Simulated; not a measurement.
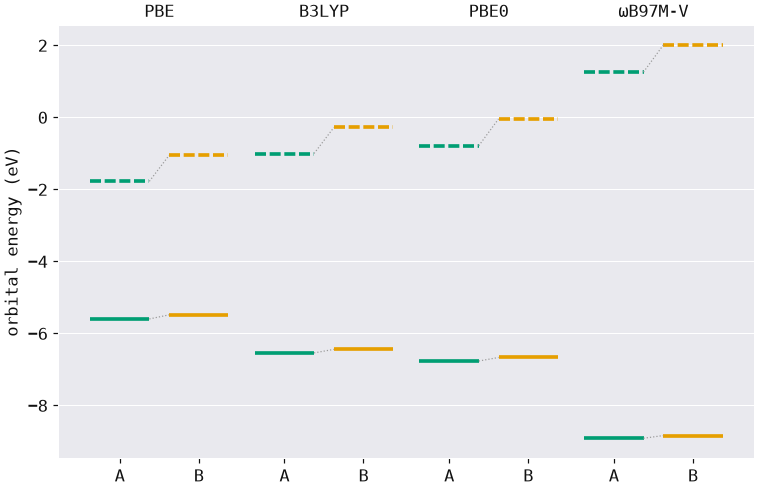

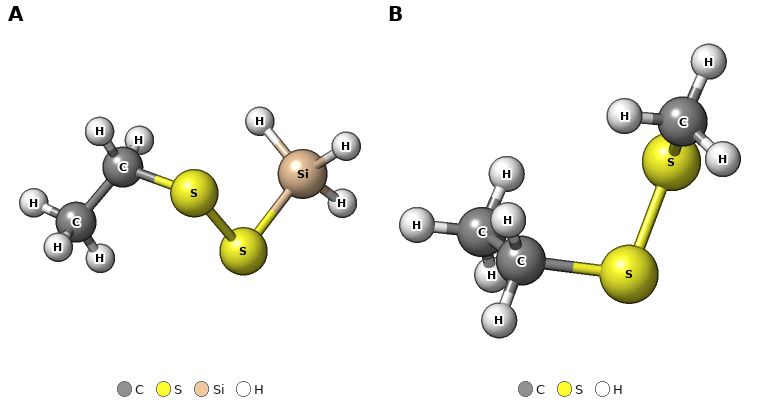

One change: A, C₂H₈S₂Si (SMILES CCSS[SiH3]), becomes B, C₃H₈S₂ (SMILES CCSSC). SiH₃ on S is replaced by CH₃. HOMO (solid) and LUMO (dashed) computed in def2-TZVPP at PBE0-D4/def2-TZVP geometries, both minima by their frequencies, gas phase. Empty levels above zero depend strongly on the basis.

Q: What does the change do to HOMO and LUMO?

A: PBE: the HOMO rises by 0.11 eV, the LUMO rises by 0.72 eV, and the separation goes from 3.82 to 4.43 eV. B3LYP: the HOMO rises by 0.10 eV, the LUMO rises by 0.72 eV, and the separation goes from 5.54 to 6.16 eV. PBE0: the HOMO rises by 0.10 eV, the LUMO rises by 0.75 eV, and the separation goes from 5.98 to 6.62 eV. ωB97M-V: the HOMO rises by 0.08 eV, the LUMO rises by 0.75 eV, and the separation goes from 10.17 to 10.84 eV.

Q: Do the functionals agree on the effect?

A: They agree on the direction for both levels; the HOMO shift lies between 0.08 and 0.11 eV and the LUMO shift between 0.72 and 0.75 eV, while the separations themselves differ by up to 6.4 eV between functionals.

Note: one conformer of each flexible molecule.
